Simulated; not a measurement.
## Molecular dynamics of ZrHBrClF3 (part 1 of 3)

- system: ZrHBrClF3
- method: RKS PBE/def2-SVP

It belongs to a series of runs on one base structure; here: dynamics from the highest image of the converged band.

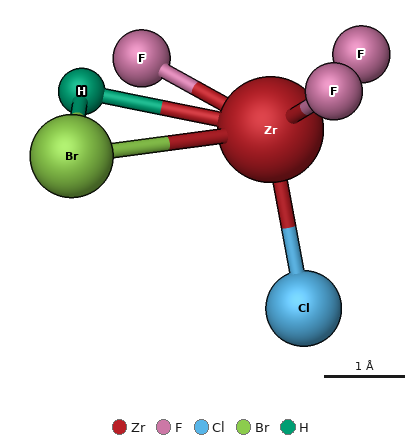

*The structure as given in the input (ball-and-stick view, seen at a tilt). Sticks mark near contacts.*

Key numbers

- outcome: finished
- mean temperature over the second half: 485 K
- trajectory: 200 steps, 100 fs
- ensemble: nve
- temperature in the input: 300.0 K
- time step: 0.5 fs
- potential energy (last step): −91984.0924 eV
- mean-field energy (last step): −91984.0924 eV
- largest force (length of the vector) (last step): 0.536 eV/Å
- hardware: 4 threads of Arm Neoverse V2, 24 GiB of memory available, shared host
- wall time: 4.9 min (CPU time 19 min)
- peak memory: 0.23 GiB

Remarks

So short a trajectory is not equilibrated.

The input
```yaml
crystal:
  periodic: [false, false, false]
  atoms:
    - { symbol: Zr, position_ang: [0.084546, -0.294446, -0.019501] }
    - { symbol: F, position_ang: [-0.205256, -0.176306, 2.0587] }
    - { symbol: F, position_ang: [1.674607, -0.015056, -1.012524] }
    - { symbol: F, position_ang: [-0.665798, 1.44383, -0.145433] }
    - { symbol: Cl, position_ang: [-1.406561, -1.645849, -1.21678] }
    - { symbol: Br, position_ang: [1.400359, -2.356117, 1.45969] }
    - { symbol: H, position_ang: [0.486805, -1.200056, 2.197049] }
basis:
  gaussian: { orbitals: def2-SVP }
hamiltonian:
  xc: pbe
md:
  timestep: 0.5
  n_steps: 200
  ensemble: nve
  temperature: 300.0
  initial_velocities: maxwell_boltzmann
  seed: 5004
```

Command:
```bash
dft run input.yaml --threads 4 --pin off --max-ram 5120MiB --backend cpu --events-out ev --progress --plain --runs-dir out
```

Output
```
Engine: dft, aarch64-unknown-linux-gnu
Functional definition: PBE
  parameter kappa = 0.804
  parameter beta = 0.06672455060314922
  exchange = pbe_x(kappa = kappa, mu = beta*pi^2/3)
  correlation = pbe_c(beta = beta)
1320 factors; their error is unknown
mean field evaluation 1: about -91978.8476 eV, gradient 5.7e1 eV
mean field evaluation 2: about -91887.1847 eV, gradient 2.5e2 eV
mean field evaluation 4: about -91983.2098 eV, gradient 2.1e1 eV
mean field evaluation 8: about -91984.0104 eV, gradient 1.5e-1 eV
mean field evaluation 16: about -91983.9167 eV, gradient 9.9e-4 eV
mean field -91983.91671293 eV, -3380.3465902621 hartree, gradient 1.4e-5 eV, S^2 0.000000; 0 other end points of the search recorded, 0 dependent functions left out
the calculation of the forces begins
reference -91983.91679153 eV, -3380.3465931505 hartree; 46, 46 occupied and 82, 82 virtual orbitals, 1320 factors
md step     0: t =     0.00 fs  T =   300.0 K  F+E_penalty+E_count = -91983.91671293 eV  E_kin = 0.193890 eV  conserved = -91983.72282293 eV  (31 SCF iters)
these checks for a lower state are left out or cut short: starts, cluster_reference, orbital_swaps, neighbouring_geometries, increment
1320 factors; their error is unknown
mean field -91983.91605585 eV, -3380.3465661148 hartree, gradient 2.3e-5 eV, S^2 0.000000; 0 other end points of the search recorded, 0 dependent functions left out
the calculation of the forces begins
reference -91983.91613444 eV, -3380.3465690030 hartree; 46, 46 occupied and 82, 82 virtual orbitals, 1320 factors
md step     1: t =     0.50 fs  T =   299.0 K  F+E_penalty+E_count = -91983.91605585 eV  E_kin = 0.193238 eV  conserved = -91983.72281808 eV  (31 SCF iters)
[... from here on the SCF iterations and repeated set-up lines of each step are left out, up to the last step ...]
md step     2: t =     1.00 fs  T =   295.9 K  F+E_penalty+E_count = -91983.91408137 eV  E_kin = 0.191271 eV  conserved = -91983.72281041 eV  (31 SCF iters)
md step     3: t =     1.50 fs  T =   291.0 K  F+E_penalty+E_count = -91983.91089745 eV  E_kin = 0.188097 eV  conserved = -91983.72280024 eV  (31 SCF iters)
md step     4: t =     2.00 fs  T =   284.5 K  F+E_penalty+E_count = -91983.90664939 eV  E_kin = 0.183861 eV  conserved = -91983.72278845 eV  (31 SCF iters)
md step     5: t =     2.50 fs  T =   276.6 K  F+E_penalty+E_count = -91983.90151173 eV  E_kin = 0.178736 eV  conserved = -91983.72277531 eV  (31 SCF iters)
md step     6: t =     3.00 fs  T =   267.6 K  F+E_penalty+E_count = -91983.89568169 eV  E_kin = 0.172920 eV  conserved = -91983.72276133 eV  (31 SCF iters)
md step     7: t =     3.50 fs  T =   257.8 K  F+E_penalty+E_count = -91983.88937085 eV  E_kin = 0.166624 eV  conserved = -91983.72274712 eV  (31 SCF iters)
md step     8: t =     4.00 fs  T =   247.7 K  F+E_penalty+E_count = -91983.88279635 eV  E_kin = 0.160063 eV  conserved = -91983.72273313 eV  (30 SCF iters)
md step     9: t =     4.50 fs  T =   237.4 K  F+E_penalty+E_count = -91983.87617203 eV  E_kin = 0.153452 eV  conserved = -91983.72271974 eV  (31 SCF iters)
md step    10: t =     5.00 fs  T =   227.4 K  F+E_penalty+E_count = -91983.86970004 eV  E_kin = 0.146992 eV  conserved = -91983.72270800 eV  (31 SCF iters)
md step    11: t =     5.50 fs  T =   218.0 K  F+E_penalty+E_count = -91983.86356061 eV  E_kin = 0.140863 eV  conserved = -91983.72269809 eV  (31 SCF iters)
md step    12: t =     6.00 fs  T =   209.2 K  F+E_penalty+E_count = -91983.85790525 eV  E_kin = 0.135215 eV  conserved = -91983.72269062 eV  (31 SCF iters)
md step    13: t =     6.50 fs  T =   201.4 K  F+E_penalty+E_count = -91983.85284919 eV  E_kin = 0.130163 eV  conserved = -91983.72268582 eV  (31 SCF iters)
md step    14: t =     7.00 fs  T =   194.6 K  F+E_penalty+E_count = -91983.84846663 eV  E_kin = 0.125783 eV  conserved = -91983.72268389 eV  (31 SCF iters)
md step    15: t =     7.50 fs  T =   188.9 K  F+E_penalty+E_count = -91983.84478777 eV  E_kin = 0.122103 eV  conserved = -91983.72268484 eV  (31 SCF iters)
md step    16: t =     8.00 fs  T =   184.3 K  F+E_penalty+E_count = -91983.84179839 eV  E_kin = 0.119110 eV  conserved = -91983.72268815 eV  (31 SCF iters)
md step    17: t =     8.50 fs  T =   180.6 K  F+E_penalty+E_count = -91983.83944447 eV  E_kin = 0.116750 eV  conserved = -91983.72269421 eV  (31 SCF iters)
md step    18: t =     9.00 fs  T =   177.8 K  F+E_penalty+E_count = -91983.83763634 eV  E_kin = 0.114935 eV  conserved = -91983.72270181 eV  (31 SCF iters)
md step    19: t =     9.50 fs  T =   175.7 K  F+E_penalty+E_count = -91983.83626103 eV  E_kin = 0.113551 eV  conserved = -91983.72271019 eV  (31 SCF iters)
md step    20: t =    10.00 fs  T =   174.0 K  F+E_penalty+E_count = -91983.83519536 eV  E_kin = 0.112477 eV  conserved = -91983.72271833 eV  (30 SCF iters)
md step    21: t =    10.50 fs  T =   172.7 K  F+E_penalty+E_count = -91983.83432222 eV  E_kin = 0.111597 eV  conserved = -91983.72272476 eV  (31 SCF iters)
md step    22: t =    11.00 fs  T =   171.5 K  F+E_penalty+E_count = -91983.83354969 eV  E_kin = 0.110821 eV  conserved = -91983.72272880 eV  (31 SCF iters)
md step    23: t =    11.50 fs  T =   170.4 K  F+E_penalty+E_count = -91983.83282683 eV  E_kin = 0.110098 eV  conserved = -91983.72272930 eV  (32 SCF iters)
md step    24: t =    12.00 fs  T =   169.3 K  F+E_penalty+E_count = -91983.83215825 eV  E_kin = 0.109432 eV  conserved = -91983.72272576 eV  (32 SCF iters)
md step    25: t =    12.50 fs  T =   168.5 K  F+E_penalty+E_count = -91983.83161094 eV  E_kin = 0.108893 eV  conserved = -91983.72271830 eV  (32 SCF iters)
md step    26: t =    13.00 fs  T =   168.0 K  F+E_penalty+E_count = -91983.83131180 eV  E_kin = 0.108604 eV  conserved = -91983.72270771 eV  (32 SCF iters)
md step    27: t =    13.50 fs  T =   168.2 K  F+E_penalty+E_count = -91983.83143411 eV  E_kin = 0.108739 eV  conserved = -91983.72269559 eV  (32 SCF iters)
md step    28: t =    14.00 fs  T =   169.4 K  F+E_penalty+E_count = -91983.83217296 eV  E_kin = 0.109489 eV  conserved = -91983.72268396 eV  (32 SCF iters)
md step    29: t =    14.50 fs  T =   171.8 K  F+E_penalty+E_count = -91983.83371314 eV  E_kin = 0.111038 eV  conserved = -91983.72267510 eV  (32 SCF iters)
md step    30: t =    15.00 fs  T =   175.7 K  F+E_penalty+E_count = -91983.83619452 eV  E_kin = 0.113523 eV  conserved = -91983.72267108 eV  (25 SCF iters)
md step    31: t =    15.50 fs  T =   181.0 K  F+E_penalty+E_count = -91983.83968147 eV  E_kin = 0.117009 eV  conserved = -91983.72267295 eV  (25 SCF iters)
md step    32: t =    16.00 fs  T =   187.9 K  F+E_penalty+E_count = -91983.84414432 eV  E_kin = 0.121463 eV  conserved = -91983.72268106 eV  (32 SCF iters)
md step    33: t =    16.50 fs  T =   196.1 K  F+E_penalty+E_count = -91983.84945510 eV  E_kin = 0.126761 eV  conserved = -91983.72269448 eV  (32 SCF iters)
md step    34: t =    17.00 fs  T =   205.3 K  F+E_penalty+E_count = -91983.85540064 eV  E_kin = 0.132689 eV  conserved = -91983.72271179 eV  (32 SCF iters)
md step    35: t =    17.50 fs  T =   215.0 K  F+E_penalty+E_count = -91983.86170758 eV  E_kin = 0.138977 eV  conserved = -91983.72273095 eV  (32 SCF iters)
md step    36: t =    18.00 fs  T =   224.9 K  F+E_penalty+E_count = -91983.86807509 eV  E_kin = 0.145326 eV  conserved = -91983.72274933 eV  (32 SCF iters)
md step    37: t =    18.50 fs  T =   234.3 K  F+E_penalty+E_count = -91983.87420966 eV  E_kin = 0.151444 eV  conserved = -91983.72276516 eV  (32 SCF iters)
md step    38: t =    19.00 fs  T =   243.0 K  F+E_penalty+E_count = -91983.87985351 eV  E_kin = 0.157076 eV  conserved = -91983.72277768 eV  (30 SCF iters)
md step    39: t =    19.50 fs  T =   250.7 K  F+E_penalty+E_count = -91983.88480312 eV  E_kin = 0.162017 eV  conserved = -91983.72278610 eV  (31 SCF iters)
md step    40: t =    20.00 fs  T =   257.0 K  F+E_penalty+E_count = -91983.88891966 eV  E_kin = 0.166129 eV  conserved = -91983.72279041 eV  (31 SCF iters)
md step    41: t =    20.50 fs  T =   262.0 K  F+E_penalty+E_count = -91983.89212938 eV  E_kin = 0.169338 eV  conserved = -91983.72279130 eV  (31 SCF iters)
md step    42: t =    21.00 fs  T =   265.6 K  F+E_penalty+E_count = -91983.89441645 eV  E_kin = 0.171627 eV  conserved = -91983.72278906 eV  (31 SCF iters)
md step    43: t =    21.50 fs  T =   267.7 K  F+E_penalty+E_count = -91983.89581380 eV  E_kin = 0.173029 eV  conserved = -91983.72278464 eV  (31 SCF iters)
md step    44: t =    22.00 fs  T =   268.6 K  F+E_penalty+E_count = -91983.89639061 eV  E_kin = 0.173612 eV  conserved = -91983.72277877 eV  (31 SCF iters)
md step    45: t =    22.50 fs  T =   268.4 K  F+E_penalty+E_count = -91983.89624119 eV  E_kin = 0.173469 eV  conserved = -91983.72277202 eV  (31 SCF iters)
md step    46: t =    23.00 fs  T =   267.2 K  F+E_penalty+E_count = -91983.89547566 eV  E_kin = 0.172711 eV  conserved = -91983.72276504 eV  (31 SCF iters)
md step    47: t =    23.50 fs  T =   265.3 K  F+E_penalty+E_count = -91983.89421186 eV  E_kin = 0.171454 eV  conserved = -91983.72275773 eV  (31 SCF iters)
md step    48: t =    24.00 fs  T =   262.8 K  F+E_penalty+E_count = -91983.89257124 eV  E_kin = 0.169821 eV  conserved = -91983.72275044 eV  (31 SCF iters)
md step    49: t =    24.50 fs  T =   259.8 K  F+E_penalty+E_count = -91983.89067479 eV  E_kin = 0.167932 eV  conserved = -91983.72274327 eV  (31 SCF iters)
md step    50: t =    25.00 fs  T =   256.7 K  F+E_penalty+E_count = -91983.88864112 eV  E_kin = 0.165905 eV  conserved = -91983.72273633 eV  (31 SCF iters)
md step    51: t =    25.50 fs  T =   253.5 K  F+E_penalty+E_count = -91983.88658487 eV  E_kin = 0.163855 eV  conserved = -91983.72272960 eV  (31 SCF iters)
md step    52: t =    26.00 fs  T =   250.5 K  F+E_penalty+E_count = -91983.88461562 eV  E_kin = 0.161892 eV  conserved = -91983.72272321 eV  (31 SCF iters)
md step    53: t =    26.50 fs  T =   247.7 K  F+E_penalty+E_count = -91983.88283598 eV  E_kin = 0.160119 eV  conserved = -91983.72271732 eV  (31 SCF iters)
md step    54: t =    27.00 fs  T =   245.4 K  F+E_penalty+E_count = -91983.88133954 eV  E_kin = 0.158627 eV  conserved = -91983.72271260 eV  (30 SCF iters)
md step    55: t =    27.50 fs  T =   243.7 K  F+E_penalty+E_count = -91983.88020556 eV  E_kin = 0.157497 eV  conserved = -91983.72270867 eV  (30 SCF iters)
md step    56: t =    28.00 fs  T =   242.6 K  F+E_penalty+E_count = -91983.87949603 eV  E_kin = 0.156790 eV  conserved = -91983.72270611 eV  (30 SCF iters)
md step    57: t =    28.50 fs  T =   242.2 K  F+E_penalty+E_count = -91983.87924865 eV  E_kin = 0.156543 eV  conserved = -91983.72270557 eV  (30 SCF iters)
md step    58: t =    29.00 fs  T =   242.6 K  F+E_penalty+E_count = -91983.87946938 eV  E_kin = 0.156762 eV  conserved = -91983.72270761 eV  (30 SCF iters)
md step    59: t =    29.50 fs  T =   243.6 K  F+E_penalty+E_count = -91983.88012458 eV  E_kin = 0.157412 eV  conserved = -91983.72271243 eV  (31 SCF iters)
md step    60: t =    30.00 fs  T =   245.1 K  F+E_penalty+E_count = -91983.88113530 eV  E_kin = 0.158414 eV  conserved = -91983.72272113 eV  (31 SCF iters)
md step    61: t =    30.50 fs  T =   247.0 K  F+E_penalty+E_count = -91983.88237048 eV  E_kin = 0.159637 eV  conserved = -91983.72273337 eV  (31 SCF iters)
md step    62: t =    31.00 fs  T =   249.0 K  F+E_penalty+E_count = -91983.88364872 eV  E_kin = 0.160900 eV  conserved = -91983.72274897 eV  (30 SCF iters)
md step    63: t =    31.50 fs  T =   250.6 K  F+E_penalty+E_count = -91983.88474493 eV  E_kin = 0.161978 eV  conserved = -91983.72276652 eV  (30 SCF iters)
md step    64: t =    32.00 fs  T =   251.6 K  F+E_penalty+E_count = -91983.88541070 eV  E_kin = 0.162626 eV  conserved = -91983.72278437 eV  (31 SCF iters)
md step    65: t =    32.50 fs  T =   251.6 K  F+E_penalty+E_count = -91983.88540564 eV  E_kin = 0.162606 eV  conserved = -91983.72279928 eV  (31 SCF iters)
md step    66: t =    33.00 fs  T =   250.3 K  F+E_penalty+E_count = -91983.88454454 eV  E_kin = 0.161737 eV  conserved = -91983.72280724 eV  (31 SCF iters)
md step    67: t =    33.50 fs  T =   247.5 K  F+E_penalty+E_count = -91983.88275454 eV  E_kin = 0.159950 eV  conserved = -91983.72280493 eV  (30 SCF iters)
md step    68: t =    34.00 fs  T =   243.4 K  F+E_penalty+E_count = -91983.88012908 eV  E_kin = 0.157340 eV  conserved = -91983.72278927 eV  (31 SCF iters)
md step    69: t =    34.50 fs  T =   238.6 K  F+E_penalty+E_count = -91983.87696714 eV  E_kin = 0.154207 eV  conserved = -91983.72275989 eV  (31 SCF iters)
md step    70: t =    35.00 fs  T =   233.7 K  F+E_penalty+E_count = -91983.87377319 eV  E_kin = 0.151053 eV  conserved = -91983.72271986 eV  (31 SCF iters)
md step    71: t =    35.50 fs  T =   229.8 K  F+E_penalty+E_count = -91983.87120334 eV  E_kin = 0.148527 eV  conserved = -91983.72267618 eV  (31 SCF iters)
md step    72: t =    36.00 fs  T =   227.9 K  F+E_penalty+E_count = -91983.86995351 eV  E_kin = 0.147314 eV  conserved = -91983.72263908 eV  (31 SCF iters)
md step    73: t =    36.50 fs  T =   229.0 K  F+E_penalty+E_count = -91983.87060537 eV  E_kin = 0.147987 eV  conserved = -91983.72261873 eV  (31 SCF iters)
md step    74: t =    37.00 fs  T =   233.4 K  F+E_penalty+E_count = -91983.87347168 eV  E_kin = 0.150849 eV  conserved = -91983.72262239 eV  (31 SCF iters)
md step    75: t =    37.50 fs  T =   241.1 K  F+E_penalty+E_count = -91983.87848825 eV  E_kin = 0.155837 eV  conserved = -91983.72265160 eV  (31 SCF iters)
md step    76: t =    38.00 fs  T =   251.4 K  F+E_penalty+E_count = -91983.88519394 eV  E_kin = 0.162493 eV  conserved = -91983.72270125 eV  (31 SCF iters)
md step    77: t =    38.50 fs  T =   263.1 K  F+E_penalty+E_count = -91983.89281103 eV  E_kin = 0.170050 eV  conserved = -91983.72276106 eV  (32 SCF iters)
md step    78: t =    39.00 fs  T =   274.8 K  F+E_penalty+E_count = -91983.90040418 eV  E_kin = 0.177585 eV  conserved = -91983.72281870 eV  (32 SCF iters)
md step    79: t =    39.50 fs  T =   285.0 K  F+E_penalty+E_count = -91983.90707127 eV  E_kin = 0.184208 eV  conserved = -91983.72286319 eV  (32 SCF iters)
md step    80: t =    40.00 fs  T =   292.8 K  F+E_penalty+E_count = -91983.91211423 eV  E_kin = 0.189227 eV  conserved = -91983.72288731 eV  (32 SCF iters)
md step    81: t =    40.50 fs  T =   297.5 K  F+E_penalty+E_count = -91983.91515242 eV  E_kin = 0.192264 eV  conserved = -91983.72288863 eV  (30 SCF iters)
md step    82: t =    41.00 fs  T =   299.1 K  F+E_penalty+E_count = -91983.91616338 eV  E_kin = 0.193294 eV  conserved = -91983.72286904 eV  (31 SCF iters)
md step    83: t =    41.50 fs  T =   298.0 K  F+E_penalty+E_count = -91983.91545665 eV  E_kin = 0.192623 eV  conserved = -91983.72283326 eV  (30 SCF iters)
md step    84: t =    42.00 fs  T =   295.2 K  F+E_penalty+E_count = -91983.91360026 eV  E_kin = 0.190813 eV  conserved = -91983.72278761 eV  (31 SCF iters)
md step    85: t =    42.50 fs  T =   291.8 K  F+E_penalty+E_count = -91983.91132104 eV  E_kin = 0.188582 eV  conserved = -91983.72273882 eV  (31 SCF iters)
md step    86: t =    43.00 fs  T =   288.9 K  F+E_penalty+E_count = -91983.90939747 eV  E_kin = 0.186704 eV  conserved = -91983.72269323 eV  (32 SCF iters)
md step    87: t =    43.50 fs  T =   287.6 K  F+E_penalty+E_count = -91983.90855791 eV  E_kin = 0.185901 eV  conserved = -91983.72265651 eV  (31 SCF iters)
md step    88: t =    44.00 fs  T =   289.0 K  F+E_penalty+E_count = -91983.90939065 eV  E_kin = 0.186758 eV  conserved = -91983.72263287 eV  (31 SCF iters)
md step    89: t =    44.50 fs  T =   293.4 K  F+E_penalty+E_count = -91983.91227123 eV  E_kin = 0.189645 eV  conserved = -91983.72262598 eV  (31 SCF iters)
md step    90: t =    45.00 fs  T =   301.2 K  F+E_penalty+E_count = -91983.91730628 eV  E_kin = 0.194668 eV  conserved = -91983.72263800 eV  (31 SCF iters)
md step    91: t =    45.50 fs  T =   312.0 K  F+E_penalty+E_count = -91983.92430036 eV  E_kin = 0.201631 eV  conserved = -91983.72266948 eV  (31 SCF iters)
md step    92: t =    46.00 fs  T =   325.0 K  F+E_penalty+E_count = -91983.93275098 eV  E_kin = 0.210032 eV  conserved = -91983.72271867 eV  (31 SCF iters)
md step    93: t =    46.50 fs  T =   339.0 K  F+E_penalty+E_count = -91983.94188151 eV  E_kin = 0.219101 eV  conserved = -91983.72278070 eV  (31 SCF iters)
md step    94: t =    47.00 fs  T =   352.6 K  F+E_penalty+E_count = -91983.95072318 eV  E_kin = 0.227876 eV  conserved = -91983.72284708 eV  (31 SCF iters)
md step    95: t =    47.50 fs  T =   364.1 K  F+E_penalty+E_count = -91983.95825312 eV  E_kin = 0.235347 eV  conserved = -91983.72290578 eV  (31 SCF iters)
md step    96: t =    48.00 fs  T =   372.3 K  F+E_penalty+E_count = -91983.96358503 eV  E_kin = 0.240643 eV  conserved = -91983.72294243 eV  (30 SCF iters)
md step    97: t =    48.50 fs  T =   376.4 K  F+E_penalty+E_count = -91983.96618938 eV  E_kin = 0.243246 eV  conserved = -91983.72294377 eV  (31 SCF iters)
md step    98: t =    49.00 fs  T =   376.3 K  F+E_penalty+E_count = -91983.96609181 eV  E_kin = 0.243189 eV  conserved = -91983.72290245 eV  (31 SCF iters)
md step    99: t =    49.50 fs  T =   373.1 K  F+E_penalty+E_count = -91983.96397530 eV  E_kin = 0.241153 eV  conserved = -91983.72282227 eV  (31 SCF iters)
md step   100: t =    50.00 fs  T =   368.9 K  F+E_penalty+E_count = -91983.96111009 eV  E_kin = 0.238389 eV  conserved = -91983.72272080 eV  (31 SCF iters)
md step   101: t =    50.50 fs  T =   365.8 K  F+E_penalty+E_count = -91983.95907564 eV  E_kin = 0.236449 eV  conserved = -91983.72262681 eV  (30 SCF iters)
md step   102: t =    51.00 fs  T =   366.3 K  F+E_penalty+E_count = -91983.95932048 eV  E_kin = 0.236750 eV  conserved = -91983.72257093 eV  (31 SCF iters)
md step   103: t =    51.50 fs  T =   371.5 K  F+E_penalty+E_count = -91983.96269961 eV  E_kin = 0.240126 eV  conserved = -91983.72257349 eV  (30 SCF iters)
md step   104: t =    52.00 fs  T =   381.5 K  F+E_penalty+E_count = -91983.96917165 eV  E_kin = 0.246536 eV  conserved = -91983.72263520 eV  (30 SCF iters)
md step   105: t =    52.50 fs  T =   394.6 K  F+E_penalty+E_count = -91983.97779050 eV  E_kin = 0.255054 eV  conserved = -91983.72273659 eV  (31 SCF iters)
```
